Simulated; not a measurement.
```xyz
11

H     2.0882    0.0231    2.0590
Si    1.4218    0.3248    0.7729
C    -0.3043   -0.5581    0.8199
C    -1.2442   -0.4643   -0.3134
C    -0.9716    0.2205   -1.4196
O    -0.5944   -1.1950    1.8119
H     1.2552    1.7940    0.6071
H     2.2371   -0.1796   -0.3648
H    -2.1835   -0.9964   -0.1847
H    -1.6724    0.2801   -2.2439
H    -0.0320    0.7509   -1.5443
```

The reactant side of a reaction path; geometry: PBE0-D4/def2-TZVP.

Computed with an electronic-structure code, RKS PBE0-D4/def2-TZVPP.

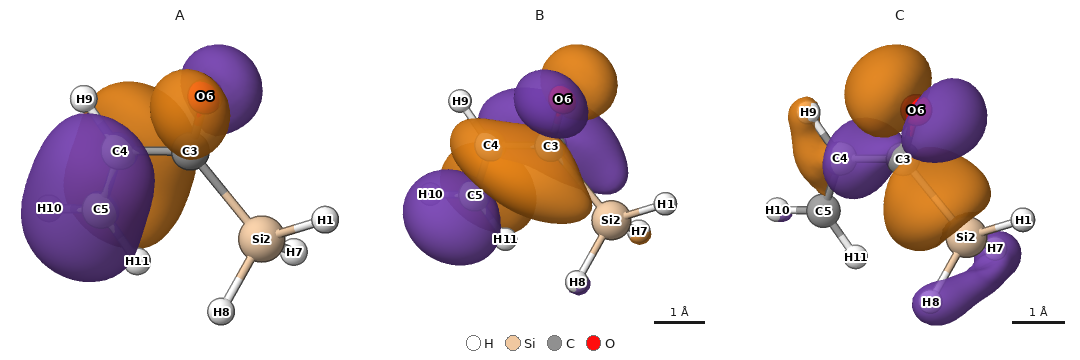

C3H6OSi. Three frontier orbitals at ±0.1 Å⁻³ᐟ² (orange and purple are the two phases), in no order.

### Which picture is the HOMO−1, the HOMO and the LUMO?

A is the HOMO−1 (−8.59 eV). Its weight (Hirshfeld) is mainly on C5 (about 40 %), C4 (about 35 %) and O6 (about 15 %); π-bonding across C5–C4. C is the HOMO (−7.04 eV). It lies mainly on O6 (about 50 %), C3 (about 15 %), Si2 (about 15 %) and C4 (about 10 %). B is the LUMO (−2.10 eV). It lies mainly on C5 (about 25 %), C3 (about 25 %), O6 (about 25 %) and C4 (about 15 %).

### What is the HOMO–LUMO gap?

4.94 eV between the orbital energies.

Cost: the PBE0-D4/def2-TZVPP run behind this (11 atoms in its input) took 3 s on 4 threads of Intel Xeon Platinum 8488C. The command was `dft run in.yaml --threads 4 --pin off --events-out ev --progress --plain --max-ram 9574MiB`. The host was shared, so the time is rough. The program was a development build.
